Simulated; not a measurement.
**Single-point calculation of TaSi₂**

The run: single-point calculation of TaSi₂ (6 atoms in the cell). Method and program: DFT PBE, scalar-relativistic, plane waves, PAW, no spin polarisation.

The structure was made by swapping elements on the sites of another compound; it need not be a known phase. It belongs to a series of runs on one base structure; here: the structure that the rattled cubic Laves (C15) type (Fd-3m, No. 227) fell into. Figures and captions count atoms from 1; the log counts them from 0 in places.

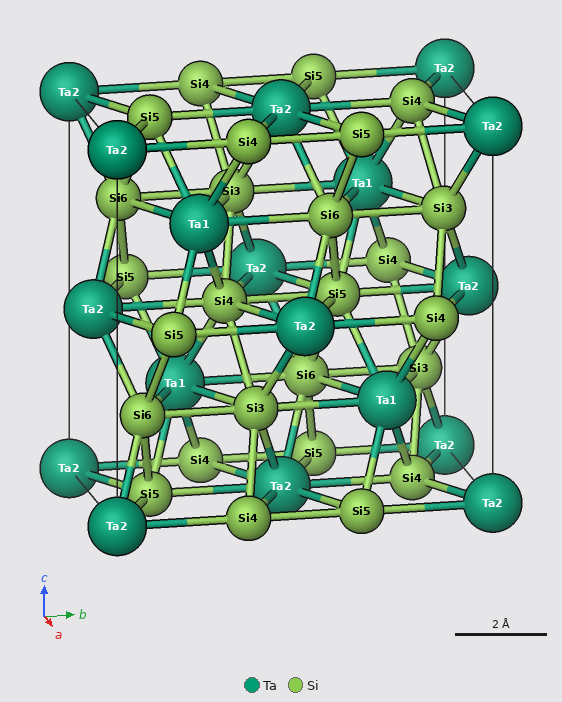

The structure as given in the input (ball-and-stick view of the cell 4 times as large as that of the calculation, set on its symmetry axes, seen slightly off an axis; atoms are numbered from 1 in the order of the input).

## The input
```yaml
crystal:
  lattice:
    - [0.0, 4.2616656387, 4.3358454022]
    - [2.3986651219, 0.0, 4.3358454022]
    - [2.3986651219, 4.2616656387, 0.0]
  atoms:
    - { symbol: Ta, position: [0.25, 0.25, 0.25] }
    - { symbol: Ta, position: [0.0, 0.0, 0.0] }
    - { symbol: Si, position: [0.900575705, 0.599424295, 0.900575705] }
    - { symbol: Si, position: [0.349424295, 0.650575705, 0.349424295] }
    - { symbol: Si, position: [0.650575705, 0.349424295, 0.650575705] }
    - { symbol: Si, position: [0.599424295, 0.900575705, 0.599424295] }
basis:
  ecutwfc: 420
kpoints:
  mp_grid: { grid: [6, 6, 6] }
hamiltonian:
  xc: pbe
scf:
  occupations: { method: gaussian, width: 0.1 }
  lower_state_search: "off"
output:
  forces: true
  stress: true
  eigenvalues: true
```

Run on 1 thread of Intel Xeon (Granite Rapids), 176 GiB of memory available, shared host.

Launched with:
```bash
dft run input.yaml --threads 1 --pin off --max-ram 2560MiB --backend cpu --events-out ev --progress --plain --runs-dir out
```

## Output
```
Engine: dft, x86_64-unknown-linux-gnu
Pseudopotentials: kind: paw
Pseudopotential: Ta, paw, valence charge 13, recommended cutoff 420 eV (normal), Ta.paw
Pseudopotential: Si, paw, valence charge 4, recommended cutoff 420 eV (normal), Si.paw
Functional definition: PBE
  parameter kappa = 0.804
  parameter beta = 0.06672455060314922
  exchange = pbe_x(kappa = kappa, mu = beta*pi^2/3)
  correlation = pbe_c(beta = beta)
Crystal: 6 atoms, lattice volume = 88.645 Å³
Basis set: ecut = 420 eV, 1709 PW (Γ), exchange–correlation on 90×72×72 points (8 copies of the dense FFT grid, shifted against one another)
Bands: 27, of which v1, the nominal top of the filled ones, is band 21 counted from 1 (20 counted from 0)
Symmetry: 8 space group operations
Space group: Fddd (ITA 70), of the structure as read, at distance tolerance 4.5e-5 Å
k-points: 46 of 216
Non-local potential: Ta, projectors of the file, l = 0: 3, l = 1: 2, l = 2: 2, l = 3: 1
Non-local potential: Si, projectors of the file, l = 0: 2, l = 1: 2, l = 2: 2
PAW form: soft (Blöchl's): semilocal exchange-correlation on the pseudo side does not see the compensation charge
PAW one-centre angular grid: Ta, 590 points (default); XC on 64 Gauss nodes
PAW one-centre angular grid: Si, 110 points (default); XC on 64 Gauss nodes
Initial density: superposition of atomic densities (neutral atoms: chi_scale 0, normalization atom), corrected by the library's trained network
Initial wavefunctions: pseudopotential atomic-orbital guess
Functional: x = pbe(κ = 0.804, μ = 0.2195149727645171), c = pbe(β = 0.06672455060314922)
SCF iter   1: F=—  HF=-22410.436490 eV  |F-HF|=—  |Δ(HF+E_count)|=         —  Δρ=4.56e-3  dr2=1.20e-2  ethr=1.77e-3  ⟨swp⟩=6.2  Hψ=6235  notcnv=0
preconditioner: auto → none  [insulator: Δε(μ)=0.156 eV  Ē_g=7.144 eV  σ=0.100 eV  W_gap=0.69  n_scr=16 (ndim 8)  ℏωp=20.1 eV  f_vac=0.000  D(μ)=1.00/eV (n_scr^D=0)  ε∞_Penn≈8.9]
SCF iter   2: F=—  HF=-22410.436774 eV  |F-HF|=—  |Δ(HF+E_count)|=   2.84e-4  Δρ=2.13e-3  dr2=1.49e-3  ethr=2.85e-5  ⟨swp⟩=2.2  Hψ=1952  notcnv=0
SCF iter   3: F=—  HF=-22410.437443 eV  |F-HF|=—  |Δ(HF+E_count)|=   6.69e-4  Δρ=6.83e-4  dr2=2.25e-4  ethr=3.55e-6  ⟨swp⟩=2.3  Hψ=1716  notcnv=0
automatic band count: iteration 3 solves 26 bands in place of 27: the levels show a gap, and the empty bands left out lie too high to hold charge; the band table lists the bands solved (type scf.n_extra_bands for more)
SCF iter   4: F=—  HF=-22410.437506 eV  |F-HF|=—  |Δ(HF+E_count)|=   6.29e-5  Δρ=7.27e-5  dr2=2.92e-6  ethr=5.36e-7  ⟨swp⟩=2.0  Hψ=1599  notcnv=0
SCF iter   5: F=—  HF=-22410.437506 eV  |F-HF|=—  |Δ(HF+E_count)|=   2.75e-7  Δρ=1.54e-5  dr2=1.15e-7  ethr=6.96e-9  ⟨swp⟩=2.0  Hψ=1770  notcnv=0
SCF iter   6: F=-22410.437506 eV  HF=-22410.437506 eV  |F-HF|=7.97e-10  |Δ(HF+E_count)|=   2.11e-8  Δρ=2.27e-6  dr2=3.19e-9  ethr=2.38e-10  ⟨swp⟩=6.0  Hψ=4858  notcnv=0
SCF 1 converged in 6 iterations: F = -22410.437506 eV  dr2 = 3.19e-9
  greatest PAW one-centre occupation: 1.000 electrons in one spin orbital (limit 2), on the Ta atom at site 1 (counted from 0), in its partial waves of l = 0
SCF converged after 6 iterations
Free energy (F): -22410.437506 eV
Harris-Foulkes:  -22410.437506 eV  (|F-HF|=7.97e-10)
Internal energy: -22410.432514 eV  (E = F + TS)
E sigma→0 (E₀):  -22410.435010 eV
Entropy (-TS):   -0.004992 eV (-0.832 meV/atom)
Fermi energy:    14.840942 eV
--- Per-component energies (eV) ---
  E_band       = -185.189540
  E_kinetic    = 905.932706
  E_local      = -1580.168240  (includes V_loc(G=0)·N_el)
  E_nonlocal   = 130.477401
  E_hartree    = 600.195397
  E_xc         = -664.585004
  E_vxc        = -604.514369  (∫ρ·V_xc dr)
  E_paw        = -18844.879276  (= ΣΔE_a)
  E_vpaw       = -237.309644  (= ΣTr[D̂ρ^β])
  E_aug_tail   = 0.000341  (compensation charges beyond the density's cutoff)
  E_ewald      = -2957.405838
  E_smearing   = -0.004992  (= −TS)
  E_closure    = -0.000000  (closes the sum)
  Σ components = -22410.437506   (vs F -22410.437506, Δ=0.00e0)
--- Forces (eV/Å), atoms counted from 1 ---
  atom   1  Ta     0.00000000     0.00000000     0.00000000
  atom   2  Ta    -0.00000000     0.00000000     0.00000000
  atom   3  Si     0.00000000     0.00717024    -0.00000000
  atom   4  Si     0.00000000    -0.00717024    -0.00000000
  atom   5  Si    -0.00000000     0.00717024     0.00000000
  atom   6  Si    -0.00000000    -0.00717024     0.00000000
  max |Σ_I F_I| component: 1.39e-17 eV/Å
--- Stress (GPa, compression-positive) ---
       -0.044988       0.000000       0.000000
        0.000000       0.023691       0.000000
        0.000000       0.000000      -0.033376
  P = ⅓ Tr σ = -0.0182 GPa (-0.182 kbar)
--- Band table (eV; the first three rows and the last of 46) ---
  k-point 0: bands = ["-52.8638", "-52.8457", "-19.5571", "-19.5509", "-19.4202", "-19.3991", "-19.3765", "-19.3736", "1.5685", "7.2283", "8.0749", "8.4069", "8.8033", "10.1504", "10.3031", "11.2243", "11.9415", "12.1051", "12.3704", "12.3971", "13.0081", "16.7428", "17.1027", "17.6787", "18.3504", "18.5825"]
  k-point 1: bands = ["-52.8629", "-52.8466", "-19.5583", "-19.5451", "-19.4318", "-19.3994", "-19.3761", "-19.3719", "1.8933", "6.9686", "7.1387", "8.4916", "8.9907", "10.3032", "10.9209", "11.1209", "11.8087", "12.0874", "12.2919", "12.6648", "12.9456", "16.4751", "17.3245", "17.6446", "18.0820", "18.3512"]
  k-point 2: bands = ["-52.8606", "-52.8488", "-19.5646", "-19.5261", "-19.4607", "-19.3960", "-19.3785", "-19.3669", "2.8009", "5.7990", "6.5574", "8.4846", "9.1242", "9.5316", "10.6637", "11.6462", "11.8337", "12.5611", "12.9465", "13.3567", "13.8618", "15.4271", "16.5387", "17.1025", "17.5548", "17.8863"]
  k-point 45: bands = ["-52.8547", "-52.8547", "-19.5043", "-19.5043", "-19.4714", "-19.4714", "-19.3698", "-19.3698", "3.5749", "3.5749", "8.9681", "8.9681", "9.0342", "9.0342", "10.7107", "10.7107", "12.3963", "12.3963", "13.0030", "13.0030", "14.5540", "14.5540", "17.5804", "17.5804", "17.8427", "17.8427"]
```

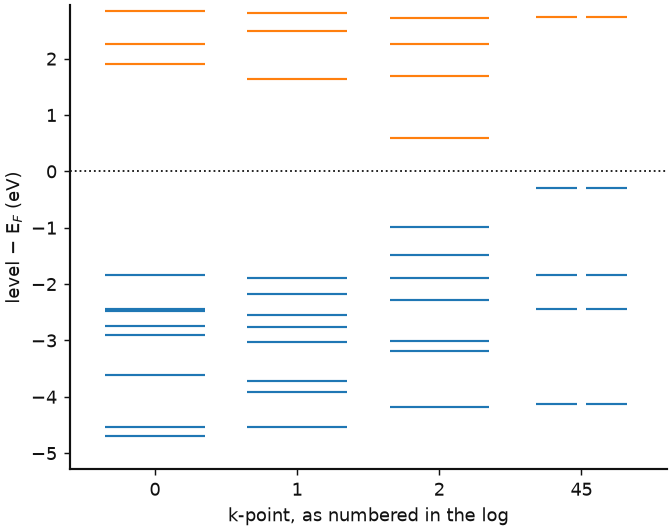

Kohn–Sham levels near the Fermi level (dotted) at the few k-points that the log prints; levels within 0.02 eV of each other stand side by side. The system is metallic on the full mesh.

## Summary

```tsv
quantity	value
outcome	converged
space group (tolerance 0.01 Å)	Fddd (70)
electrons treated	42
free energy	−22410.4375 eV
Fermi energy	14.841 eV
gap on the k-point mesh	none (metallic)
pressure	−0.02 GPa
largest force (length of the vector)	0.007 eV/Å
wall time	5.4 s
peak memory	0.43 GiB
```

Spin–orbit coupling is left out, which matters for Ta.
